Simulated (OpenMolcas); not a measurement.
**AlH2S (SMILES [AlH][SH]): a chain of runs**

We compute the energy (UHF/STO-3G), then a single-point energy (CASSCF(3,3)/STO-3G), then the energy (CASPT2(3,3)/STO-3G), then the energy (SC-NEVPT2(3,3)/STO-3G), then a single-point energy (MRCI(3,3)/STO-3G) of AlH2S. 

Program for the calculation: OpenMolcas 26.06.

### 1 The system as given

AlH2S: 4 atoms, total charge 0, spin state doublet. As SMILES, `[AlH][SH]`. The S2–H4 distance was set to 2.326 Å, away from the relaxed value. At this shape a bond of the SMILES string is far longer than usual.

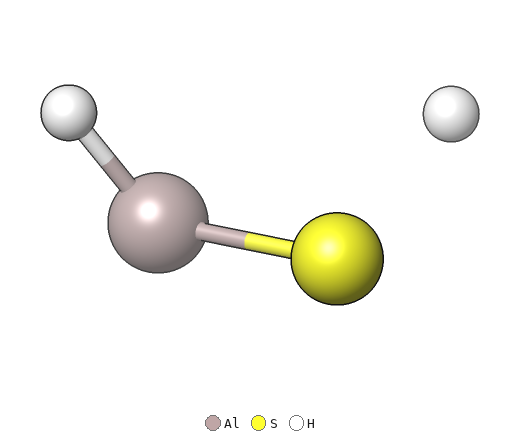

Viewed from a chosen angle; aluminium light grey, sulfur yellow, hydrogen white.

### 2 The energy at UHF/STO-3G (run 1)

Input file mol.xyz:

```xyz
4

Al     0.843796    -1.474640     0.039490
S      1.752436     0.540950     0.217520
H      0.042536    -2.044340     1.267230
H     -0.168730     1.607180    -0.544510
```

Input file step1.input:

```
* AlH2S Hartree-Fock
>>> EXPORT MOLCAS_PRINT=2

&GATEWAY
  BASLIB=$CurrDir
  COORD=mol.xyz
  BASIS=STO-3G
  GROUP=NoSym

&SEWARD

&SCF
  UHF
  SPIN=2
  SCRAMBLE=0.25
  PRORBITALS=1 1
```

The basis set STO-3G is read from a file made from the Basis Set Exchange's data (not shown).

On the command line:

```bash
$ export MOLCAS_MEM=1860
$ pymolcas step1.input > step1.log
```

What it wrote:

```text
--- Start Module: gateway ---
[...]
--- Stop Module: gateway /rc=_RC_ALL_IS_WELL_ ---
--- Start Module: seward ---
[...]
      Basis functions           20
--- Stop Module: seward /rc=_RC_ALL_IS_WELL_ ---
--- Start Module: scf ---
[...]
       Convergence after  25 Iterations
[...]
::    Total SCF energy                               -633.1749666631
[...]
      Total spin, S                                     0.8887243775
[...]
      Total electronic charge=   31.000000
      Total            charge=   -0.000000
[...]
      Dipole Moment (debye):
      Origin of the operator (angstrom)=    1.2903   -0.3761    0.1435
                   X= -6.6303E-02               Y= -2.6798E+00               Z= -1.1208E+00           Total=  2.9055E+00
      Quadrupole Moment (debye*angstrom):
[...]
--- Stop Module: scf /rc=_RC_ALL_IS_WELL_ ---
[...]
```

Run time: 1.6 s. Hardware: 1 thread of Arm Neoverse V2, shared host; peak memory 0.37 GiB.

### 3 A single-point energy at CASSCF(3,3)/STO-3G (run 2)

mol.xyz is that of step 2.

Input file step2.input:

```
* AlH2S CASSCF
&GATEWAY
BASLIB=$CurrDir
COORD=mol.xyz
BASIS=STO-3G
GROUP=NoSym
&SEWARD
&RASSCF
FILEORB=$CurrDir/step1.UnaOrb
SPIN=2
NACTEL=3 0 0
INACTIVE=14
RAS2=3
ORBLISTING=Nothing
```

The basis set STO-3G is read from a file made from the Basis Set Exchange's data (not shown).

On the command line:

```bash
$ export MOLCAS_MEM=1860
$ pymolcas step2.input > step2.log
```

What it wrote:

```text
--- Start Module: gateway ---
[...]
--- Stop Module: gateway /rc=_RC_ALL_IS_WELL_ ---
--- Start Module: seward ---
[...]
      Basis functions           20
--- Stop Module: seward /rc=_RC_ALL_IS_WELL_ ---
--- Start Module: rasscf ---
[...]
      Number of active orbitals                  3
[...]
      Spin quantum number                      0.5
[...]
      Active orbitals                            3
[...]
      Number of CSFs                             8
[...]
      Number of root(s) required                 1
[...]
      Convergence after 17 iterations
[...]
      printout of CI-coefficients larger than  0.05 for root  1
      energy=    -633.181973
      conf/sym  111     Coeff  Weight
             1  2u0  -0.88549 0.78409
             4  udu   0.06215 0.00386
             8  0u2  -0.45892 0.21061
      Natural orbitals and occupation numbers for root  1
      sym 1:   1.573393   1.000076   0.426531
      ************************************************************************************************************************
      *                                                    Final results                                                     *
[...]
::    RASSCF root number  1 Total energy:   -633.18197350
[...]
      Total electronic charge=   31.000000
      Total            charge=   -0.000000
[...]
      Dipole Moment (debye):
      Origin of the operator (angstrom)=    1.2903   -0.3761    0.1435
                   X= -2.9437E-01               Y= -2.9786E+00               Z= -1.0522E+00           Total=  3.1727E+00
      Quadrupole Moment (debye*angstrom):
[...]
--- Stop Module: rasscf /rc=_RC_ALL_IS_WELL_ ---
[...]
```

It took 1.6 s on 1 thread of Arm Neoverse V2, shared host; peak memory 0.37 GiB.

### 4 The energy at CASPT2(3,3)/STO-3G (run 3)

mol.xyz is that of step 3.

Input file step3.input:

```
* AlH2S CASPT2

&GATEWAY
  BasLib
  $CurrDir
  Coord
  mol.xyz
  Basis
  STO-3G
  Group
  NoSym

&SEWARD

&RASSCF
  FileOrb
  $CurrDir/step2.RasOrb
  Spin
  2
  Nactel
  3 0 0
  Inactive
  14
  Ras2
  3
  OrbListing
  Nothing

&CASPT2
  Imaginary
  0.1
  Frozen
  10
```

The basis set STO-3G is read from a file made from the Basis Set Exchange's data (not shown).

On the command line:

```bash
$ export MOLCAS_MEM=1860
$ pymolcas step3.input > step3.log
```

What it wrote:

```text
--- Start Module: gateway ---
[...]
--- Stop Module: gateway /rc=_RC_ALL_IS_WELL_ ---
[...]
      Basis functions           20
[...]
--- Start Module: rasscf ---
[...]
      Number of active orbitals                  3
[...]
      Spin quantum number                      0.5
[...]
      Active orbitals                            3
[...]
      Number of CSFs                             8
[...]
      Number of root(s) required                 1
[...]
      Convergence after  4 iterations
[...]
      printout of CI-coefficients larger than  0.05 for root  1
      energy=    -633.181973
      conf/sym  111     Coeff  Weight
             1  2u0  -0.88549 0.78409
             4  udu   0.06215 0.00386
             8  0u2  -0.45892 0.21061
      Natural orbitals and occupation numbers for root  1
      sym 1:   1.573393   1.000076   0.426531
      ************************************************************************************************************************
      *                                                    Final results                                                     *
[...]
::    RASSCF root number  1 Total energy:   -633.18197350
[...]
      Total electronic charge=   31.000000
      Total            charge=   -0.000000
[...]
      Dipole Moment (debye):
      Origin of the operator (angstrom)=    1.2903   -0.3761    0.1435
                   X= -2.9435E-01               Y= -2.9786E+00               Z= -1.0522E+00           Total=  3.1727E+00
      Quadrupole Moment (debye*angstrom):
[...]
--- Stop Module: rasscf /rc=_RC_ALL_IS_WELL_ ---
--- Start Module: caspt2 ---
[...]
 ###    WARNING: User changed nr of frozen orbitals.                         ###
 ###############################################################################
[...]
      E2 (Variational):          -0.0343479256
      Total energy:            -633.2163214233
[...]
      Reference weight:           0.97575
[...]
::    CASPT2 Root  1     Total energy:   -633.21632142
[...]
--- Stop Module: caspt2 /rc=_RC_ALL_IS_WELL_ ---
[...]
```

Wall time 1.4 s (1 thread of Arm Neoverse V2, shared host); peak memory 0.37 GiB.

### 5 A single-point energy at SC-NEVPT2(3,3)/STO-3G (run 4)

mol.xyz is that of step 4.

Input file step4.input:

```
* AlH2S NEVPT2

&GATEWAY
 BasLib
 $CurrDir
 Coord
 mol.xyz
 Basis
 STO-3G
 Group
 NoSym

&SEWARD

&RASSCF
 FileOrb
 $CurrDir/step2.RasOrb
 Spin
 2
 Nactel
 3 0 0
 Inactive
 14
 Ras2
 3
 OrbListing
 Nothing

&CASPT2
 SC-NEVPT2
 Frozen
 10
```

The basis set STO-3G is read from a file made from the Basis Set Exchange's data (not shown).

On the command line:

```bash
$ export MOLCAS_MEM=1860
$ pymolcas step4.input > step4.log
```

What it wrote:

```text
--- Start Module: gateway ---
[...]
--- Stop Module: gateway /rc=_RC_ALL_IS_WELL_ ---
[...]
      Basis functions           20
[...]
--- Start Module: rasscf ---
[...]
      Number of active orbitals                  3
[...]
      Spin quantum number                      0.5
[...]
      Active orbitals                            3
[...]
      Number of CSFs                             8
[...]
      Number of root(s) required                 1
[...]
      Convergence after  4 iterations
[...]
      printout of CI-coefficients larger than  0.05 for root  1
      energy=    -633.181973
      conf/sym  111     Coeff  Weight
             1  2u0  -0.88549 0.78409
             4  udu   0.06215 0.00386
             8  0u2  -0.45892 0.21061
      Natural orbitals and occupation numbers for root  1
      sym 1:   1.573393   1.000076   0.426531
      ************************************************************************************************************************
      *                                                    Final results                                                     *
[...]
::    RASSCF root number  1 Total energy:   -633.18197350
[...]
      Total electronic charge=   31.000000
      Total            charge=   -0.000000
[...]
      Dipole Moment (debye):
      Origin of the operator (angstrom)=    1.2903   -0.3761    0.1435
                   X= -2.9435E-01               Y= -2.9786E+00               Z= -1.0522E+00           Total=  3.1727E+00
      Quadrupole Moment (debye*angstrom):
[...]
--- Stop Module: rasscf /rc=_RC_ALL_IS_WELL_ ---
--- Start Module: caspt2 ---
[...]
 ###    WARNING: User changed nr of frozen orbitals.                         ###
 ###############################################################################
[...]
      E2 (Variational):          -0.0327082636
[...]
      E2 (Variational):          -0.0326226095
      Total energy:            -633.2145961072
[...]
      Reference weight:           0.97834
[...]
::    SC-NEVPT2 Root  1     Total energy:   -633.21459611
[...]
--- Stop Module: caspt2 /rc=_RC_ALL_IS_WELL_ ---
[...]
```

It took 1.4 s on 1 thread of Arm Neoverse V2, shared host; peak memory 0.37 GiB.

### 6 A single-point energy at MRCI(3,3)/STO-3G (run 5)

mol.xyz is that of step 5.

Input file step5.inp:

```
&GATEWAY
 BasLib=$CurrDir
 Coord=mol.xyz
 Basis=STO-3G
 Group=NoSym

&SEWARD

&RASSCF
 FileOrb=$CurrDir/step2.RasOrb
 Spin=2
 Nactel=3 0 0
 Inactive=14
 Ras2=3
 OrbListing=Nothing

&MOTRA
 LumOrb
 Frozen=10

&GUGA
 Electrons=11
 Spin=2
 Inactive=4
 Active=3
 CIAll=1

&MRCI
 SDCI
```

The basis set STO-3G is read from a file made from the Basis Set Exchange's data (not shown).

On the command line:

```bash
$ export MOLCAS_MEM=1860
$ pymolcas step5.inp > step5.log
```

What it wrote:

```text
--- Start Module: gateway ---
[...]
--- Stop Module: gateway /rc=_RC_ALL_IS_WELL_ ---
[...]
      Basis functions           20
[...]
      Number of active orbitals                  3
[...]
      Spin quantum number                      0.5
[...]
      Active orbitals                            3
[...]
      Number of CSFs                             8
[...]
      Number of root(s) required                 1
[...]
      Convergence after  4 iterations
[...]
      printout of CI-coefficients larger than  0.05 for root  1
      energy=    -633.181973
      conf/sym  111     Coeff  Weight
             1  2u0  -0.88549 0.78409
             4  udu   0.06215 0.00386
             8  0u2  -0.45892 0.21061
      Natural orbitals and occupation numbers for root  1
      sym 1:   1.573393   1.000076   0.426531
      ************************************************************************************************************************
      *                                                    Final results                                                     *
[...]
::    RASSCF root number  1 Total energy:   -633.18197350
[...]
      Dipole Moment (debye):
      Origin of the operator (angstrom)=    1.2903   -0.3761    0.1435
                   X= -2.9435E-01               Y= -2.9786E+00               Z= -1.0522E+00           Total=  3.1727E+00
      Quadrupole Moment (debye*angstrom):
[...]
      *** WARNING: Default frozen orbitals is overwritten by user input.
      *** Default values:   7
[...]
--- Start Module: guga ---
[...]
--- Stop Module: guga /rc=_RC_ALL_IS_WELL_ ---
--- Start Module: mrci ---
[...]
       (But an ACPF correction will be computed)
       USE THE DEFAULT ACPF G-VALUE GFAC=  0.18181818181818182
[...]
                      CI ENERGY:  -633.23274949
[...]
                ACPF CORRECTION:    -0.00342054
[...]
      Total electronic charge=   31.000000
      Total            charge=   -0.000000
[...]
     ACPF CORRECTION:     -0.00342054
[...]
  CI State   1     Total energy:   -633.23274949     QDav:     -0.00424419     QACPF:     -0.00342054
[...]
--- Stop Module: mrci /rc=_RC_ALL_IS_WELL_ ---
[...]
```

It took 1.6 s on 1 thread of Arm Neoverse V2, shared host; peak memory 0.37 GiB.

### 7 Summary of results

```
                                                    quantity          value
                             run 1, UHF/STO-3G: total energy  -633.17497 Eh
                            run 1, UHF/STO-3G: dipole moment         2.91 D
       run 1, UHF/STO-3G: HOMO energy (highest over α and β)       -4.63 eV
        run 1, UHF/STO-3G: LUMO energy (lowest over α and β)        6.89 eV
                                     run 1, UHF/STO-3G: ⟨S²⟩          1.679
                     run 2, CASSCF(3,3)/STO-3G: total energy  -633.18197 Eh
   run 2, CASSCF(3,3)/STO-3G: dipole moment (CASSCF density)         3.17 D
                     run 3, CASPT2(3,3)/STO-3G: total energy  -633.21632 Eh
   run 3, CASPT2(3,3)/STO-3G: dipole moment (CASSCF density)         3.17 D
                  run 4, SC-NEVPT2(3,3)/STO-3G: total energy  -633.21460 Eh
run 4, SC-NEVPT2(3,3)/STO-3G: dipole moment (CASSCF density)         3.17 D
                       run 5, MRCI(3,3)/STO-3G: total energy  -633.23275 Eh
     run 5, MRCI(3,3)/STO-3G: dipole moment (CASSCF density)         3.17 D
```

In words: ⟨S²⟩ (run 1, UHF/STO-3G) is 1.68 where a pure doublet has 0.75: the reference is spin-contaminated. Mulliken charges (run 2, CASSCF(3,3)/STO-3G) run from -0.27 on H3 to +0.59 on Al1. Mulliken charges (run 5, MRCI(3,3)/STO-3G) of the CASSCF density run from -0.27 on H3 to +0.59 on Al1.
